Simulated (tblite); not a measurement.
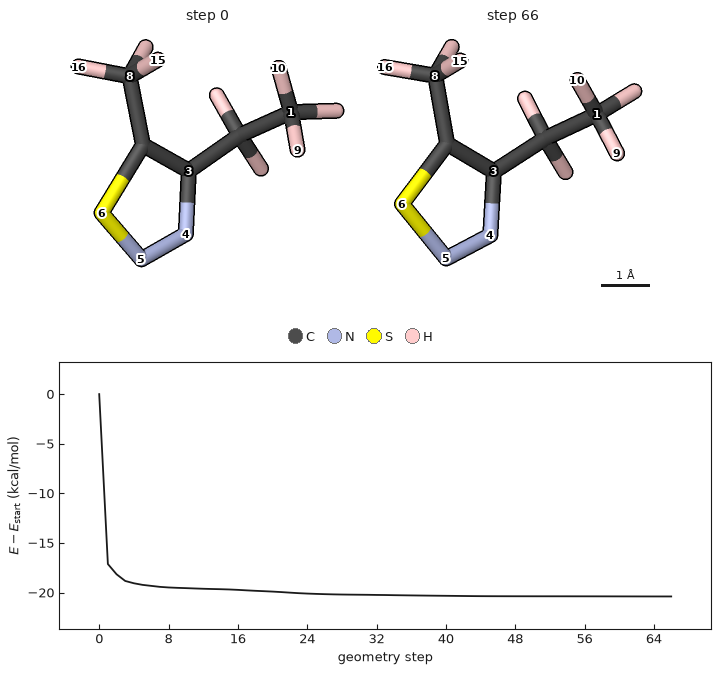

First and last geometry of a relaxation of C₅H₈N₂S, with the history of the run. The picture is a stick view, seen at a tilt.

Computed with tblite, GFN2-xTB geometry optimisation, gas phase. 

Question: Read the history and describe the run.

Answer: It converged. The largest move after the best rigid fit is that of an H atom, 0.44 Å. By element the largest moves are H 0.44 Å, S 0.22 Å, C 0.07 Å, N 0.03 Å. Among the contacts that change: N–S 1.460 → 1.662 Å, C–S 1.780 → 1.720 Å, C–C 1.346 → 1.382 Å, N–N 1.284 → 1.254 Å. Bond angles that change, for instance: H–C–H 114.3° → 108.5°, C–C–S 102.5° → 107.4°, S–C–C 128.1° → 123.4°. Among other motions, torsion angles change about C–C by about 25°. After 66 geometry steps the energy has fallen by 20.4 kcal/mol. The run took 0.43 s on 1 thread of Arm Neoverse V1, on a shared host.

| step | E − E(0), kcal/mol |
| --- | --- |
| 0 | 0.00 |
| 1 | -17.12 |
| 2 | -18.15 |
| 3 | -18.83 |
| 4 | -19.06 |
| 5 | -19.22 |
| 6 | -19.32 |
| 7 | -19.42 |
| 8 | -19.48 |
| 9 | -19.52 |
| 10 | -19.55 |
| 13 | -19.64 |
| 16 | -19.72 |
| 19 | -19.86 |
| 22 | -20.00 |
| 25 | -20.13 |
| 28 | -20.19 |
| 31 | -20.22 |
| 34 | -20.26 |
| 37 | -20.29 |
| 39 | -20.31 |
| 42 | -20.34 |
| 45 | -20.36 |
| 48 | -20.37 |
| 51 | -20.37 |
| 54 | -20.37 |
| 57 | -20.38 |
| 60 | -20.38 |
| 63 | -20.39 |
| 66 | -20.39 |
